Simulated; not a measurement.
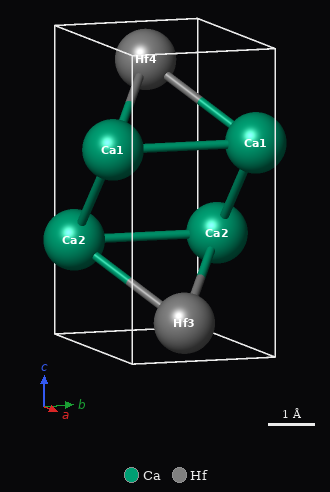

The structure as given in the input (ball-and-stick view of the cell of the calculation, seen slightly off an axis; atoms are numbered from 1 in the order of the input).

## CaHf: single-point calculation

- system: CaHf (4 atoms in the cell)
- method: DFT, PBE, plane waves, PAW, no spin polarisation

The structure was built on a prototype by a generator; it need not be a known phase. Figures and captions count atoms from 1; the log counts them from 0 in places.

**The input**
```yaml
crystal:
  lattice:
    - [5.0970274355, 0.0, 0.0]
    - [0.0, 3.3372664722, 0.0]
    - [0.0, 0.0, 6.8565544116]
  atoms:
    - { symbol: Ca, position: [0.75, 0.0, 0.6701759032] }
    - { symbol: Ca, position: [0.25, 0.0, 0.3298240968] }
    - { symbol: Hf, position: [0.75, 0.5, 0.0968043147] }
    - { symbol: Hf, position: [0.25, 0.5, 0.9031956853] }
basis:
  ecutwfc: "250 eV"
kpoints:
  mp_grid: { grid: [10, 14, 8] }
hamiltonian:
  xc: pbe
scf:
  occupations: { method: tetrahedron_uncorrected }
  mixing: { preconditioner: none }
output:
  forces: true
  eigenvalues: true
  stress: true
```

Hardware: 1 thread of Intel Xeon @ 2.90GHz (Ice Lake), 192 GiB of memory available, shared host.

Run as:
```bash
dft run input.yaml --threads 1 --pin off --max-ram 2560MiB --backend cpu --events-out ev --progress --plain --runs-dir out
```

**Output**
```
Warning: basis.ecutwfc = 250 eV is below the records' recommended 420 eV, and the density's cutoff is lower with it unless basis.ecutrho_ratio is high enough to keep the records' density cutoff: compare with a run at a higher cutoff
Engine: dft, x86_64-unknown-linux-gnu
Pseudopotentials: kind: paw
Pseudopotential: Ca, paw, valence charge 10, recommended cutoff 420 eV (normal), Ca.paw
Pseudopotential: Hf, paw, valence charge 26, recommended cutoff 420 eV (normal), Hf.paw
Functional definition: PBE
  parameter kappa = 0.804
  parameter beta = 0.06672455060314922
  exchange = pbe_x(kappa = kappa, mu = beta*pi^2/3)
  correlation = pbe_c(beta = beta)
Crystal: 4 atoms, lattice volume = 116.631 Å³
Basis set: ecut = 250 eV, 1041 PW (Γ), exchange–correlation on 54×36×72 points (8 copies of the dense FFT grid, shifted against one another)
Bands: 44, of which v1, the nominal top of the filled ones, is band 36 counted from 1 (35 counted from 0)
Symmetry: 8 space group operations
Space group: Pmma (ITA 51), of the structure as read, at distance tolerance 4.9e-5 Å
k-points: 240 of 1120
Non-local potential: Ca, projectors of the file, l = 0: 3, l = 1: 2, l = 2: 2
Non-local potential: Hf, projectors of the file, l = 0: 3, l = 1: 2, l = 2: 2, l = 3: 3
PAW form: soft (Blöchl's): semilocal exchange-correlation on the pseudo side does not see the compensation charge
PAW one-centre angular grid: Ca, 110 points (default); XC on 64 Gauss nodes
PAW one-centre angular grid: Hf, 590 points (default); XC on 64 Gauss nodes
Initial density: superposition of atomic densities (neutral atoms: chi_scale 0, normalization atom), corrected by the library's trained network
Initial wavefunctions: pseudopotential atomic-orbital guess
Functional: x = pbe(κ = 0.804, μ = 0.2195149727645171), c = pbe(β = 0.06672455060314922)
SCF iter   1: F=—  HF=-35072.885367 eV  |F-HF|=—  |Δ(HF+E_count)|=         —  Δρ=1.16e-2  dr2=1.20e-1  ethr=1.77e-3  ⟨swp⟩=6.2  Hψ=38344  notcnv=0
SCF iter   2: F=—  HF=-35072.393405 eV  |F-HF|=—  |Δ(HF+E_count)|=   4.92e-1  Δρ=6.60e-3  dr2=1.67e-1  ethr=1.66e-4  ⟨swp⟩=2.7  Hψ=22802  notcnv=0  defer=541
SCF iter   3: F=—  HF=-35072.505786 eV  |F-HF|=—  |Δ(HF+E_count)|=   1.12e-1  Δρ=1.25e-2  dr2=1.34e0  ethr=1.66e-4  ⟨swp⟩=3.6  Hψ=21646  notcnv=0  defer=557  recentre
SCF iter   4: F=—  HF=-35072.333441 eV  |F-HF|=—  |Δ(HF+E_count)|=   1.72e-1  Δρ=3.39e-3  dr2=3.89e-2  ethr=1.66e-4  ⟨swp⟩=3.1  Hψ=20592  notcnv=0  defer=561
SCF iter   5: F=—  HF=-35072.327879 eV  |F-HF|=—  |Δ(HF+E_count)|=   5.56e-3  Δρ=8.40e-4  dr2=5.75e-4  ethr=5.40e-5  ⟨swp⟩=2.3  Hψ=12998  notcnv=0  defer=550
SCF iter   6: F=—  HF=-35072.327771 eV  |F-HF|=—  |Δ(HF+E_count)|=   1.08e-4  Δρ=2.46e-4  dr2=6.76e-5  ethr=7.98e-7  ⟨swp⟩=2.4  Hψ=19056  notcnv=0  defer=550
SCF iter   7: F=—  HF=-35072.327929 eV  |F-HF|=—  |Δ(HF+E_count)|=   1.58e-4  Δρ=5.01e-5  dr2=2.43e-6  ethr=9.39e-8  ⟨swp⟩=2.1  Hψ=13319  notcnv=0  defer=550
SCF iter   8: F=-35072.327929 eV  HF=-35072.327929 eV  |F-HF|=4.04e-9  |Δ(HF+E_count)|=   3.49e-8  Δρ=1.02e-5  dr2=8.79e-8  ethr=1.39e-10  ⟨swp⟩=5.6  Hψ=46024  notcnv=0
SCF 1 converged in 8 iterations: F = -35072.327929 eV  dr2 = 8.79e-8
  greatest PAW one-centre occupation: 0.998 electrons in one spin orbital (limit 2), on the Hf atom at site 3 (counted from 0), in its partial waves of l = 3
```

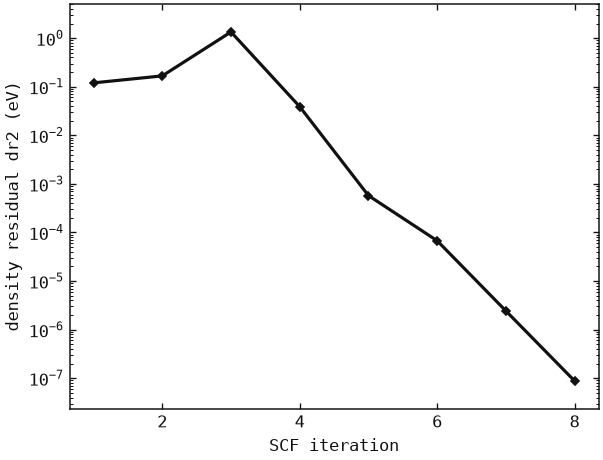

Convergence of the self-consistent field: density residual dr2 against the SCF iteration. The residual comes down, with one marked jump up, by a factor of about 8, at step 3.

```
SCF converged after 8 iterations
Free energy (F): -35072.327929 eV
Harris-Foulkes:  -35072.327929 eV  (|F-HF|=4.04e-9)
Internal energy: -35072.327798 eV  (E = F + TS)
E sigma→0 (E₀):  -35072.327929 eV
Entropy (-TS):   -0.000131 eV (-0.033 meV/atom)
Fermi energy:    11.043019 eV
--- Per-component energies (eV) ---
  E_band       = -663.497250
  E_kinetic    = 1412.030309
  E_local      = -16461.075069  (includes V_loc(G=0)·N_el)
  E_nonlocal   = -2293.574489
  E_hartree    = 7496.702914
  E_xc         = -874.184140
  E_vxc        = -873.882676  (∫ρ·V_xc dr)
  E_paw        = -15641.993511  (= ΣΔE_a)
  E_vpaw       = 2559.608350  (= ΣTr[D̂ρ^β])
  E_aug_tail   = -0.000084  (compensation charges beyond the density's cutoff)
  E_ewald      = -8710.233727
  E_smearing   = -0.000131  (= −TS)
  E_closure    = 0.000000  (closes the sum)
  Σ components = -35072.327929   (vs F -35072.327929, Δ=0.00e0)
--- Forces (eV/Å), atoms counted from 1 ---
  atom   1  Ca    -0.00000000     0.00000000    -0.00994228
  atom   2  Ca     0.00000000     0.00000000     0.00994228
  atom   3  Hf     0.00000000     0.00000000     0.00956878
  atom   4  Hf    -0.00000000     0.00000000    -0.00956878
  max |Σ_I F_I| component: 1.73e-18 eV/Å
--- Stress (GPa, compression-positive) ---
        0.037999      -0.000000       0.000000
       -0.000000      -0.029612      -0.000000
        0.000000      -0.000000       0.186819
  P = ⅓ Tr σ = 0.0651 GPa (0.651 kbar)
--- Band table (eV; the first three rows and the last of 240) ---
  k-point 0: bands = ["-51.4400", "-51.3742", "-29.9679", "-29.9451", "-20.1513", "-19.9135", "-19.7954", "-19.7684", "-19.6659", "-19.4212", "-11.0550", "-10.9726", "-10.9270", "-10.8649", "-10.8405", "-10.8165", "-3.0121", "-3.0064", "-3.0042", "-2.9985", "-2.9983", "-2.9963", "-2.9946", "-2.9913", "-2.9773", "-2.9692", "-2.9630", "-2.9466", "-2.9379", "-2.9365", "5.5745", "9.0157", "9.2437", "9.5758", "10.3994", "11.3882", "11.5582", "11.8364", "12.5735", "12.8280", "13.2447", "13.2995", "13.3740", "13.9096"]
  k-point 1: bands = ["-51.4401", "-51.3743", "-29.9684", "-29.9456", "-20.1531", "-19.9133", "-19.7948", "-19.7712", "-19.6673", "-19.4204", "-11.0548", "-10.9712", "-10.9287", "-10.8656", "-10.8412", "-10.8198", "-3.0163", "-3.0110", "-3.0058", "-3.0048", "-2.9995", "-2.9975", "-2.9961", "-2.9903", "-2.9816", "-2.9703", "-2.9649", "-2.9469", "-2.9410", "-2.9345", "5.6219", "8.6324", "9.4460", "9.7386", "10.4341", "11.4028", "11.5602", "11.7639", "12.5754", "12.8290", "13.1996", "13.2436", "13.3170", "13.9216"]
  k-point 2: bands = ["-51.4400", "-51.3743", "-29.9681", "-29.9455", "-20.1529", "-19.9110", "-19.7942", "-19.7708", "-19.6687", "-19.4207", "-11.0552", "-10.9683", "-10.9283", "-10.8672", "-10.8410", "-10.8215", "-3.0115", "-3.0109", "-3.0090", "-3.0067", "-3.0008", "-2.9997", "-2.9965", "-2.9965", "-2.9800", "-2.9672", "-2.9657", "-2.9476", "-2.9348", "-2.9345", "5.7512", "8.1454", "9.6085", "9.9977", "10.5478", "11.4334", "11.5585", "11.5743", "12.5930", "12.8403", "13.1015", "13.1083", "13.2257", "13.9684"]
  k-point 239: bands = ["-51.3982", "-51.3982", "-29.9231", "-29.9231", "-20.0165", "-20.0165", "-19.9581", "-19.9581", "-19.5787", "-19.5787", "-11.1764", "-11.1764", "-10.9901", "-10.9901", "-10.8424", "-10.8424", "-3.0106", "-3.0106", "-3.0083", "-3.0083", "-3.0010", "-3.0010", "-2.9913", "-2.9913", "-2.9776", "-2.9776", "-2.9581", "-2.9581", "-2.9406", "-2.9406", "9.4012", "9.4012", "9.6297", "9.6297", "10.6887", "10.6887", "11.1913", "11.1913", "12.3093", "12.3093", "13.7206", "13.7206", "14.3511", "14.3511"]
```

**Key numbers**

```csv
quantity,value
outcome,converged
space group (tolerance 0.01 Å),Pmma (51)
electrons treated,72
free energy,−35072.3279 eV
Fermi energy,11.043 eV
gap on the k-point mesh,none (metallic)
pressure,0.07 GPa
largest force (length of the vector),0.010 eV/Å
wall time,26 s
peak memory,0.67 GiB
```

**Notes**

Settings chosen away from the usual ones: scf.mixing.preconditioner set to none; basis.ecutwfc set to 250 eV (from 420); scf.occupations.width removed; scf.occupations.method set to tetrahedron_uncorrected (from gaussian). These settings are looser than, or depart from, a standard set-up, so the numbers are not reference values for this system. Warnings of the run: the cutoff is below the recommended one. Spin–orbit coupling is left out, which matters for Hf.
